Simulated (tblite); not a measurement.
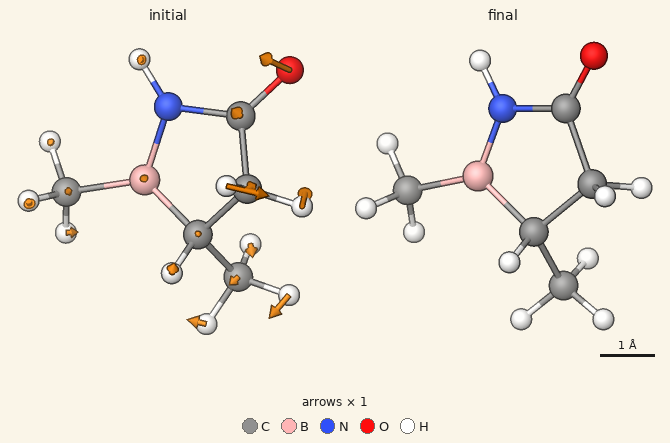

The structure of C5H10BNO before (left) and after (right) a relaxation, at one scale. The orange arrows give the displacements, at their true length.

Style: ball-and-stick. Shown at a tilt.

All numbers below come from GFN2-xTB geometry optimisation, gas phase in tblite 0.8.0. 

Question: Describe what moved and what it gained.

Answer: After 110 geometry steps the energy has fallen by 112.5 kJ/mol. The largest move after the best rigid fit is that of the O atom, 1.00 Å. Largest moves by element: O 1.00 Å, H 0.86 Å, C 0.36 Å, B 0.15 Å, N 0.04 Å. Near-neighbour distances that change, for instance: B–N 1.537 → 1.406 Å, C–O 1.268 → 1.205 Å, C–N 1.441 → 1.382 Å, H–N 1.043 → 1.011 Å. Bond angles that change, for instance: C–N–H 126.3° → 116.5°, B–N–C 105.1° → 114.9°, H–C–H 115.0° → 106.2°. Among other motions, torsion angles change about C–C by about 40°, C–N by about 35°, C–C by about 30°.

The GFN2-xTB geometry optimisation behind this (18 atoms in its input) took 1.1 s of wall time on one thread of Arm Neoverse N1, with a peak memory of 0.18 GiB. The host was shared with other jobs, which can slow a run.
